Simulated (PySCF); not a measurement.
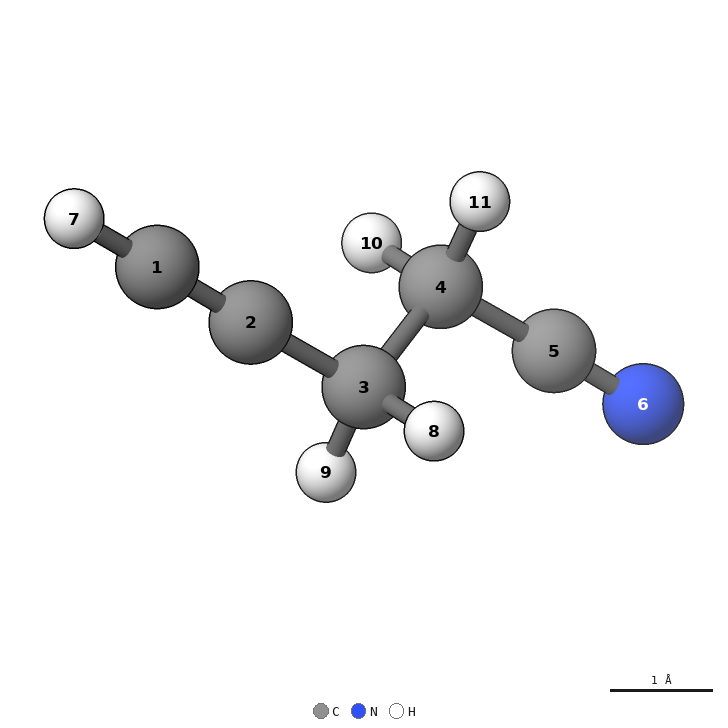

Atoms carry their numbers in the input. Computed geometry: PBE0-D3(BJ)/def2-SVP optimisation. No frequency run is at hand to confirm it as a minimum.

Estimate the angles C2–C1–H7, C1–C2–C3, C2–C3–C4, C2–C3–H8, C4–C3–H8, C3–C4–C5, C3–C4–H10, C5–C4–H10, C4–C5–N6.

```csv
angle,degrees
C2–C1–H7,179.5
C1–C2–C3,179.1
C2–C3–C4,112.0
C2–C3–H8,109.7
C4–C3–H8,109.5
C3–C4–C5,112.2
C3–C4–H10,110.2
C5–C4–H10,108.7
C4–C5–N6,178.7
```

Timing: the PBE0-D3(BJ)/def2-SVP geometry optimisation behind this (11 atoms in its input) took 15 s on one thread (processor not recorded).
